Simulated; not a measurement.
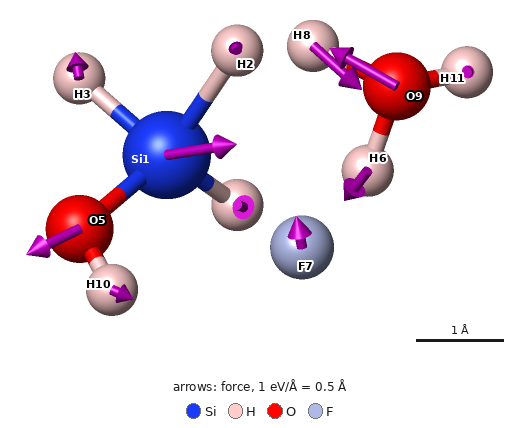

Starting geometry of SiH7O2F with the computed forces as purple arrows. The picture is a ball-and-stick view, seen at a tilt.

The reaction that was planned forms Si1–F7, H6–O9, H2–H8 and breaks Si1–H2, H6–F7, H8–O9 (atoms numbered from 1 in input order).

Computed with RKS PBE0-D4/def2-SVP. Settings: held fixed: the distance between atoms 1 (Si) and 7 (F), the distance between atoms 6 (H) and 9 (O), the distance between atoms 2 (H) and 8 (H), the distance between atoms 1 (Si) and 2 (H), the distance between atoms 6 (H) and 7 (F), the distance between atoms 8 (H) and 9 (O), counting from 1; force threshold 0.04 eV/Å; at most 150 steps.

What follows when this structure is relaxed?

Answer. It isn't relaxed: the largest force vector, on the Si atom, is 1.89 eV/Å. The final displacements have little in common with the starting forces (cosine between the two patterns 0.27). The atom that moves furthest after the best rigid fit is an H atom (0.24 Å). Largest moves by element: H 0.24 Å, F 0.15 Å, O 0.09 Å, Si 0.04 Å. Near-neighbour distances that change, for instance: O–Si 1.610 → 1.652 Å, H–Si 1.447 → 1.485 Å, H–Si 1.470 → 1.498 Å, H–O 0.964 → 0.968 Å. Among the angles between lasting bonds that change: Si–O–H 117.7° → 106.0°, H–Si–H 95.8° → 88.2°, H–Si–O 113.8° → 119.0°. Over 5 geometry steps the energy falls by 5.14 kcal/mol. Largest force component left free by the constraints: 1.4 eV/Å at the start, 0.025 eV/Å at the end. The run took 4.6 s on 4 threads of Intel Xeon 6975P-C, on a shared host.
